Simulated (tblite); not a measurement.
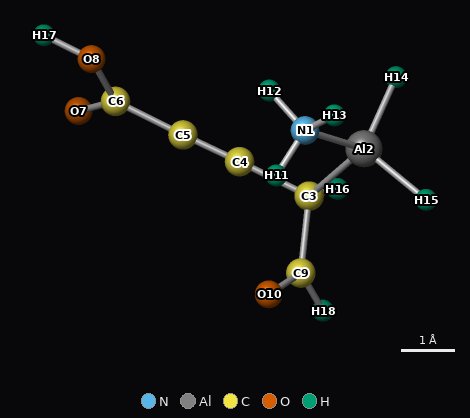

Figure 1. The starting structure (ball-and-stick view, seen at a tilt; atoms are numbered from 1 in the order of the input). Sticks mark near contacts.

## C5H8AlNO3: geometry relaxation (part 1 of 2)

- system: C5H8AlNO3, SMILES [NH3+][AlH2-][CH](C#CC(=O)O)C=O
- method: GFN2-xTB geometry optimisation, gas phase (tblite 0.8.0)

It belongs to a series of runs on one base structure; here: H on C replaced by COOH.

The input
```
{"job": {"kind": "relax", "xc": "GFN2-xTB", "basis": "xTB"}, "charge": 0, "multiplicity": 1}
N      2.018500     0.982500    -0.287000
Al     1.811200    -0.909200    -0.386100
C      0.099700    -1.458200     0.486500
C     -0.970300    -0.507200     0.094900
C     -1.839500     0.258800    -0.202300
C     -2.873900     1.185300    -0.586000
O     -4.077600     0.883700    -0.416700
O     -2.520700     2.421300    -1.128000
C      0.228700    -1.521800     1.977200
O      0.480800    -0.519600     2.632000
H      1.831000     1.313300     0.687300
H      1.321800     1.439700    -0.927200
H      2.972600     1.258500    -0.558800
H      1.815700    -1.374800    -1.907500
H      3.029100    -1.600100     0.391400
H     -0.176000    -2.460300     0.109600
H     -3.240800     3.085100    -1.398300
H      0.081000    -2.470600     2.487400
```

The first line tells a small driver script what to run in tblite; the rest is the geometry in Å.

Machine: 1 CPU thread, shared host.

Run as:
```bash
OMP_NUM_THREADS=1 python <driver script> task.json out
```

Output
```
step      E/eV     max force
  0    -840.29248    3.451
  1    -840.43316    5.242
  2    -840.72948    1.319
  3    -840.80921    1.387
  4    -840.90660    0.949
  5    -840.95253    0.526
  6    -840.97318    0.513
  7    -840.98888    0.473
  8    -840.99965    0.300
  9    -841.00942    0.364
 10    -841.02329    0.314
 11    -841.03540    0.360
 12    -841.04408    0.232
 13    -841.05037    0.249
 14    -841.05807    0.322
 15    -841.06761    0.314
 16    -841.07726    0.307
 17    -841.08539    0.285
 18    -841.09267    0.303
 19    -841.10159    0.317
 20    -841.11466    0.312
 21    -841.13175    0.299
 22    -841.14958    0.382
 23    -841.16746    0.395
 24    -841.18719    0.403
 25    -841.20876    0.385
 26    -841.23030    0.388
 27    -841.24951    0.370
 28    -841.25970    0.502
 29    -841.27434    0.493
 30    -841.28252    0.199
 31    -841.29094    0.152
 32    -841.29508    0.250
 33    -841.30451    0.331
 34    -841.31271    0.301
 35    -841.31906    0.211
 36    -841.32519    0.199
 37    -841.33095    0.239
 38    -841.33615    0.241
 39    -841.34112    0.188
 40    -841.34586    0.199
 41    -841.35031    0.232
 42    -841.35450    0.257
 43    -841.35778    0.156
 44    -841.36030    0.126
 45    -841.36289    0.158
 46    -841.36602    0.181
 47    -841.36971    0.176
 48    -841.37414    0.172
 49    -841.37942    0.213
 50    -841.38505    0.212
 51    -841.38974    0.224
 52    -841.39319    0.139
 53    -841.39620    0.121
 54    -841.39990    0.158
 55    -841.40318    0.156
 56    -841.40760    0.127
 57    -841.41170    0.156
 58    -841.41699    0.240
 59    -841.42318    0.358
 60    -841.43135    0.302
 61    -841.43717    0.184
 62    -841.44156    0.152
 63    -841.44371    0.188
 64    -841.44920    0.252
 65    -841.45499    0.265
 66    -841.46149    0.254
 67    -841.46855    0.204
 68    -841.47730    0.300
 69    -841.48870    0.326
 70    -841.48790    1.252
 71    -841.51405    0.414
 72    -841.54748    0.440
 73    -841.60960    0.591
 74    -841.66776    0.856
 75    -841.74272    2.236
 76    -841.83912    1.172
 77    -841.93894    1.267
 78    -842.03925    1.391
 79    -842.19176    1.224
 80    -842.38836    1.048
 81    -842.51171    1.380
 82    -842.57703    3.070
 83    -842.65712    1.463
 84    -842.69359    1.342
 85    -842.73679    1.370
 86    -842.79037    0.777
 87    -842.82001    0.351
 88    -842.84019    0.456
 89    -842.88337    0.481
 90    -842.93279    0.769
 91    -842.95526    0.737
 92    -842.97619    0.497
 93    -843.00250    0.706
 94    -843.02988    0.512
 95    -843.04901    0.349
 96    -843.06895    0.409
 97    -843.09118    0.371
 98    -843.11494    0.419
 99    -843.13726    0.336
100    -843.15184    0.529
101    -843.16607    0.397
102    -843.18103    0.455
103    -843.20345    0.464
104    -843.21906    0.306
105    -843.22990    0.360
106    -843.24162    0.279
107    -843.25171    0.323
108    -843.25754    0.266
109    -843.26806    0.387
110    -843.28263    0.392
111    -843.29326    0.389
112    -843.30524    0.306
113    -843.31349    0.276
114    -843.31944    0.157
115    -843.32354    0.165
116    -843.32767    0.157
117    -843.33165    0.229
118    -843.33603    0.227
119    -843.34120    0.199
120    -843.34699    0.217
121    -843.35307    0.269
122    -843.36091    0.279
123    -843.37030    0.241
124    -843.38009    0.494
125    -843.38786    0.242
126    -843.39541    0.231
127    -843.39969    0.145
128    -843.40239    0.129
129    -843.40527    0.128
130    -843.40859    0.163
131    -843.41271    0.187
132    -843.41748    0.184
133    -843.42251    0.227
134    -843.42680    0.178
135    -843.42955    0.101
136    -843.43129    0.116
137    -843.43262    0.102
138    -843.43385    0.073
139    -843.43482    0.092
140    -843.43547    0.069
141    -843.43607    0.090
142    -843.43684    0.098
143    -843.43785    0.089
144    -843.43860    0.083
145    -843.43911    0.064
146    -843.43955    0.065
147    -843.44014    0.063
148    -843.44092    0.076
149    -843.44193    0.115
150    -843.44305    0.118
151    -843.44403    0.089
152    -843.44475    0.102
153    -843.44530    0.079
154    -843.44583    0.092
155    -843.44677    0.077
156    -843.44756    0.071
157    -843.44859    0.077
158    -843.44929    0.055
159    -843.44980    0.058
160    -843.45013    0.050
161    -843.45038    0.077
162    -843.45060    0.036
163    -843.45082    0.046
164    -843.45107    0.034
165    -843.45130    0.042
166    -843.45160    0.054
167    -843.45203    0.066
168    -843.45261    0.073
169    -843.45328    0.098
170    -843.45393    0.091
171    -843.45451    0.102
172    -843.45500    0.042
173    -843.45528    0.142
174    -843.45561    0.039
175    -843.45577    0.027
176    -843.45592    0.026
177    -843.45602    0.032
178    -843.45622    0.033
179    -843.45642    0.039
180    -843.45675    0.066
181    -843.45723    0.058
182    -843.45788    0.082
183    -843.45843    0.042
184    -843.45873    0.067
185    -843.45892    0.036
186    -843.45905    0.028
187    -843.45921    0.023
188    -843.45927    0.026
189    -843.45934    0.031
190    -843.45941    0.031
191    -843.45956    0.037
192    -843.45975    0.039
193    -843.45996    0.036
194    -843.46016    0.039
195    -843.46038    0.037
196    -843.46058    0.046
197    -843.46074    0.033
198    -843.46081    0.016
199    -843.46083    0.010
200    -843.46085    0.010
201    -843.46086    0.011
202    -843.46087    0.008
```

Trajectory as extended XYZ (Å, eV, eV/Å), 12 of the 203 frames kept, from step=0 to step=202
```
18
Properties=species:S:1:pos:R:3:forces:R:3 step=0 energy=-840.29248
N     2.0185    0.9825   -0.2870   -0.4480   1.1930   0.0930
Al    1.8112   -0.9092   -0.3861    1.1200  -1.9790  -0.5500
C     0.0997   -1.4582    0.4865   -2.0010   0.0730   0.4610
C    -0.9703   -0.5072    0.0949    2.1270  -1.7510   0.7260
C    -1.8395    0.2588   -0.2023   -0.9440   1.9660  -0.8370
C    -2.8739    1.1853   -0.5860   -3.4390   0.2700   0.0860
O    -4.0776    0.8837   -0.4167    2.9980   0.9500  -0.5650
O    -2.5207    2.4213   -1.1280   -0.2280  -0.5660   0.2410
C     0.2287   -1.5218    1.9772    0.0810   1.7770  -0.1960
O     0.4808   -0.5196    2.6320   -0.0680  -0.6800  -0.3980
H     1.8310    1.3133    0.6873    0.1350  -0.1370  -0.6430
H     1.3218    1.4397   -0.9272    0.6310  -0.2110   0.5760
H     2.9726    1.2585   -0.5588   -0.3890   0.0720   0.1180
H     1.8157   -1.3748   -1.9075   -0.1720   0.4790   0.2570
H     3.0291   -1.6001    0.3914   -0.2400   0.5140  -0.0220
H    -0.1760   -2.4603    0.1096   -0.0210   0.2740  -0.0330
H    -3.2408    3.0851   -1.3983    0.7840  -1.7840   0.7570
H     0.0810   -2.4706    2.4874    0.0730  -0.4590  -0.0730
18
Properties=species:S:1:pos:R:3:forces:R:3 step=18 energy=-841.09267
N     1.9639    0.9355   -0.2530   -0.0700  -0.0930   0.0340
Al    1.8329   -1.0801   -0.3834    0.1210  -0.0270  -0.0680
C    -0.0269   -1.5238    0.4682   -0.1220   0.0310   0.0690
C    -0.8837   -0.4578    0.0302   -0.1680  -0.2520   0.0010
C    -1.7622    0.3241   -0.2548   -0.0940   0.0420  -0.0380
C    -2.8547    1.1902   -0.5941    0.0090  -0.0500  -0.0180
O    -4.0239    0.9193   -0.4835    0.2100  -0.0520   0.0000
O    -2.4298    2.3741   -1.0769    0.0850   0.1060  -0.0210
C     0.2561   -1.4440    1.9021    0.0970   0.1250   0.0630
O     0.5027   -0.4159    2.4996    0.1290   0.0270  -0.0510
H     1.7762    1.2076    0.7144   -0.0420   0.0160   0.0700
H     1.2810    1.4026   -0.8512   -0.0530   0.0430   0.0340
H     2.8918    1.2750   -0.5051   -0.0340   0.0120   0.0450
H     1.7676   -1.2524   -1.9195   -0.0060  -0.0290   0.0290
H     3.0947   -1.4637    0.4484   -0.1150   0.0020  -0.0270
H    -0.4752   -2.4861    0.2034    0.0220   0.0210  -0.0930
H    -3.1965    2.9212   -1.3067   -0.0090   0.0180   0.0170
H     0.2775   -2.4194    2.4303    0.0390   0.0600  -0.0450
18
Properties=species:S:1:pos:R:3:forces:R:3 step=37 energy=-841.33095
N     1.7570    0.9270   -0.1640    0.0010  -0.0220  -0.0170
Al    1.7677   -1.0790   -0.3755    0.0650   0.0880  -0.1090
C    -0.1222   -1.6250    0.4880   -0.0350   0.0640   0.0510
C    -0.9439   -0.5995   -0.0535    0.0090  -0.0730   0.1910
C    -1.6988    0.2900   -0.3802   -0.0480   0.2010  -0.1200
C    -2.7414    1.2137   -0.7044   -0.1240  -0.0610  -0.0230
O    -3.9155    0.9386   -0.6810    0.0070  -0.0660  -0.0330
O    -2.3105    2.4505   -1.0311    0.1040  -0.0080   0.0440
C     0.4615   -1.3504    1.7723    0.1010  -0.0790  -0.0060
O     0.9102   -0.2619    2.1341   -0.0670  -0.0520  -0.0260
H     1.5271    0.9636    0.8462   -0.0110  -0.0450   0.0030
H     1.0539    1.4842   -0.6518   -0.0270  -0.0190  -0.0430
H     2.6655    1.3645   -0.3056    0.0140   0.0540   0.0290
H     1.6509   -1.3344   -1.8877   -0.0420  -0.0160   0.0560
H     2.9825   -1.5346    0.4693   -0.0110   0.0430  -0.0390
H    -0.5643   -2.6137    0.3897   -0.0330   0.0210  -0.0160
H    -3.0865    3.0059   -1.2175    0.1220  -0.0520   0.0200
H     0.5981   -2.2331    2.4211   -0.0250   0.0230   0.0400
18
Properties=species:S:1:pos:R:3:forces:R:3 step=55 energy=-841.40318
N     1.6690    0.9758   -0.1922   -0.0280   0.0480   0.0310
Al    1.7132   -1.0065   -0.4246   -0.0660  -0.0440  -0.0580
C    -0.1505   -1.6524    0.5968    0.0040  -0.0010   0.0880
C    -0.9542   -0.6249    0.0505    0.0890  -0.0380   0.0560
C    -1.6980    0.2270   -0.3878   -0.0370   0.0830  -0.0300
C    -2.6663    1.1864   -0.8064   -0.1030   0.0110  -0.0180
O    -3.8286    0.9590   -1.0343    0.1530  -0.0300  -0.0010
O    -2.1430    2.4327   -0.9090   -0.0160  -0.0130   0.0520
C     0.5547   -1.3969    1.8078    0.0890   0.0060  -0.0030
O     1.0643   -0.3079    2.1114   -0.0760  -0.0490  -0.0370
H     1.3644    0.8218    0.8008   -0.0230   0.0890  -0.0120
H     0.9338    1.4957   -0.6735   -0.0740   0.0410   0.0120
H     2.5008    1.5673   -0.1575   -0.0180  -0.1030  -0.0490
H     1.3774   -1.4163   -1.8721    0.0060   0.0490   0.0900
H     2.9995   -1.4067    0.3143    0.0470  -0.0390  -0.0080
H    -0.6160   -2.6294    0.5163    0.0300  -0.0520  -0.0120
H    -2.8592    3.0449   -1.1427    0.0790  -0.0090  -0.0210
H     0.7298   -2.2634    2.4705   -0.0570   0.0510  -0.0780
18
Properties=species:S:1:pos:R:3:forces:R:3 step=73 energy=-841.60960
N     1.0959    1.2549   -0.2272    0.3910  -0.1000  -0.3130
Al    1.4506   -0.7741   -0.3363    0.3530   0.1410   0.3000
C    -0.2943   -1.8639    0.9440    0.1080  -0.0480   0.1000
C    -0.8982   -0.7788    0.2917   -0.1710  -0.4500  -0.0660
C    -1.6046   -0.0047   -0.3368    0.1160   0.1630   0.0760
C    -2.2112    1.0964   -0.9936   -0.1360  -0.1360   0.1410
O    -3.0953    1.0741   -1.8066   -0.2160  -0.1510  -0.1370
O    -1.6820    2.2864   -0.5782    0.0770   0.1520   0.0640
C     0.7430   -1.6120    1.8306   -0.2330   0.0790  -0.2110
O     1.3425   -0.4780    1.7610   -0.0680  -0.5650  -0.1610
H     0.8987    1.1084    0.7698    0.1010   0.4620  -0.0180
H     0.4112    1.9064   -0.6107   -0.1160  -0.0880  -0.0400
H     2.0217    1.6644   -0.3333    0.0540   0.1820   0.1820
H     0.8276   -1.3507   -1.6459    0.0230   0.1330   0.2340
H     2.8622   -1.3386   -0.0354   -0.0310   0.1900  -0.2210
H    -0.7529   -2.8210    0.7744   -0.1080  -0.1910   0.3920
H    -2.2327    2.9857   -0.9646    0.1230   0.0640  -0.0200
H     1.1090   -2.3486    2.5654   -0.2680   0.1630  -0.3040
```

Timing: the GFN2-xTB geometry optimisation behind this (18 atoms in its input) needed 3.1 s of wall time on one thread of Arm Neoverse N1, with a peak memory of 0.18 GiB. The machine was shared with other jobs, which can slow a run.
